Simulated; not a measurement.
**Two runs on CH$_{2}$SZn**

System: CH$_{2}$SZn, SMILES S=[CH][ZnH].
Method of run 1: RKS PBE-D4/def2-TZVPP.

The geometry comes from this level: PBE0-D4/def2-TZVP. Text and figures count atoms from 1; the logs count them from 0 in places.

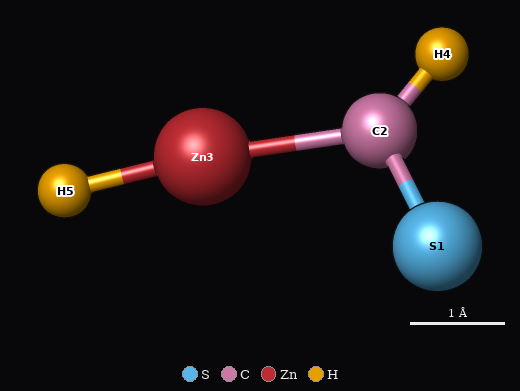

The structure as given in the input (ball-and-stick view, seen at a tilt; atoms are numbered from 1 in the order of the input). Sticks mark near contacts. Bond lengths as drawn: C–H 1.09 Å, C–S 1.62 Å, C–Zn 1.94 Å and H–Zn 1.53 Å.

**Input file, run 1**
```yaml
crystal:
  periodic: [false, false, false]
  atoms:
    - {symbol: S, position_ang: [-1.339886, -0.947167, -1.034526]}
    - {symbol: C, position_ang: [-0.338918, -0.736441, 0.223793]}
    - {symbol: Zn, position_ang: [0.650020, 0.925932, 0.046114]}
    - {symbol: H, position_ang: [-0.318774, -1.502775, 1.002074]}
    - {symbol: H, position_ang: [1.347559, 2.260461, -0.237455]}
basis:
  gaussian: {orbitals: def2-TZVPP}
hamiltonian: {xc: pbe, dispersion: d4}
```

Command:
```bash
dft run in.yaml --threads 2 --pin off --events-out ev --progress --plain --max-ram 4352MiB
```

Hardware: 2 threads of Arm Neoverse V1, 23 GiB of memory available, shared host.

**Output (run 1)**
```
Functional definition: PBE
  parameter kappa = 0.804
  parameter beta = 0.06672455060314922
  exchange = pbe_x(kappa = kappa, mu = beta*pi^2/3)
  correlation = pbe_c(beta = beta)
1081 factors; their error is unknown
mean field evaluation 1: about -60298.5547 eV, gradient 8.8e1 eV
mean field evaluation 2: about -60256.1648 eV, gradient 1.8e2 eV
mean field evaluation 4: about -60310.3080 eV, gradient 1.4e1 eV
mean field evaluation 8: about -60310.7944 eV, gradient 7.4e-2 eV
mean field evaluation 16: about -60310.7784 eV, gradient 3.8e-5 eV
mean field -60310.77841972 eV, -2216.3802268108 hartree, gradient 3.8e-5 eV, S^2 0.000000; 1 other end points of the search recorded, 0 dependent functions left out
reference -60310.77845995 eV, -2216.3802282894 hartree; 27, 27 occupied and 138, 138 virtual orbitals, 1081 factors
Total energy: -60310.87861389 eV, -2216.3839088787 hartree
```

The input of run 2 differs as follows (lines with − go, lines with + come):
```diff
-    - {symbol: S, position_ang: [-1.339886, -0.947167, -1.034526]}
-    - {symbol: C, position_ang: [-0.338918, -0.736441, 0.223793]}
-    - {symbol: Zn, position_ang: [0.650020, 0.925932, 0.046114]}
-    - {symbol: H, position_ang: [-0.318774, -1.502775, 1.002074]}
-    - {symbol: H, position_ang: [1.347559, 2.260461, -0.237455]}
+    - {symbol: S, position_ang: [-1.341962, -0.956049, -1.028971]}
+    - {symbol: C, position_ang: [-0.337793, -0.735835, 0.225086]}
+    - {symbol: Zn, position_ang: [0.648083, 0.927759, 0.041310]}
+    - {symbol: H, position_ang: [-0.312871, -1.498360, 1.006998]}
+    - {symbol: H, position_ang: [1.344544, 2.262485, -0.244422]}
```

Predict how the results change.

The energy is the same within 0.01 kcal/mol.

**Output (run 2)**
```
Functional definition: PBE
  parameter kappa = 0.804
  parameter beta = 0.06672455060314922
  exchange = pbe_x(kappa = kappa, mu = beta*pi^2/3)
  correlation = pbe_c(beta = beta)
1081 factors; their error is unknown
mean field evaluation 1: about -60298.5543 eV, gradient 8.8e1 eV
mean field evaluation 2: about -60256.1612 eV, gradient 1.8e2 eV
mean field evaluation 4: about -60310.3036 eV, gradient 1.4e1 eV
mean field evaluation 8: about -60310.7943 eV, gradient 7.4e-2 eV
mean field evaluation 16: about -60310.7784 eV, gradient 3.8e-5 eV
mean field -60310.77841211 eV, -2216.3802265312 hartree, gradient 3.8e-5 eV, S^2 0.000000; 1 other end points of the search recorded, 0 dependent functions left out
reference -60310.77845235 eV, -2216.3802280100 hartree; 27, 27 occupied and 138, 138 virtual orbitals, 1081 factors
Total energy: -60310.87857288 eV, -2216.3839073715 hartree
```

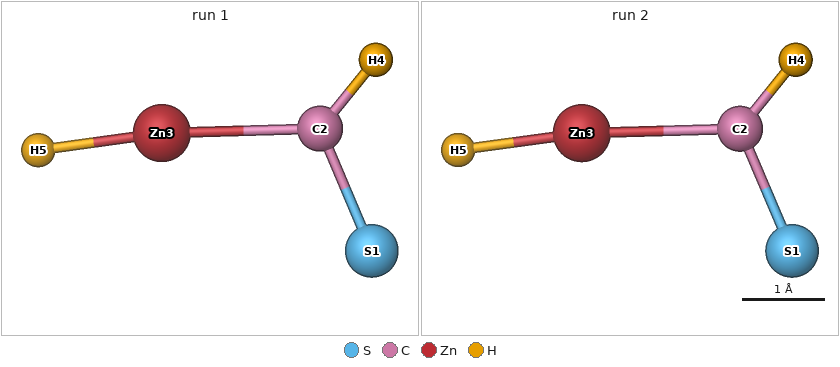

The two input geometries at one scale (ball-and-stick view, seen on its broad side). No atom moves by more than 0.005 Å after the best rigid fit.

**The two runs side by side**

| quantity | run 1 | run 2 |
| --- | --- | --- |
| outcome | converged | converged |
| total energy (hartree) | −2216.383909 | −2216.383907 |
| basis functions | 165 | 165 |
| wall time (shared host) | 2.1 s | 2.2 s |
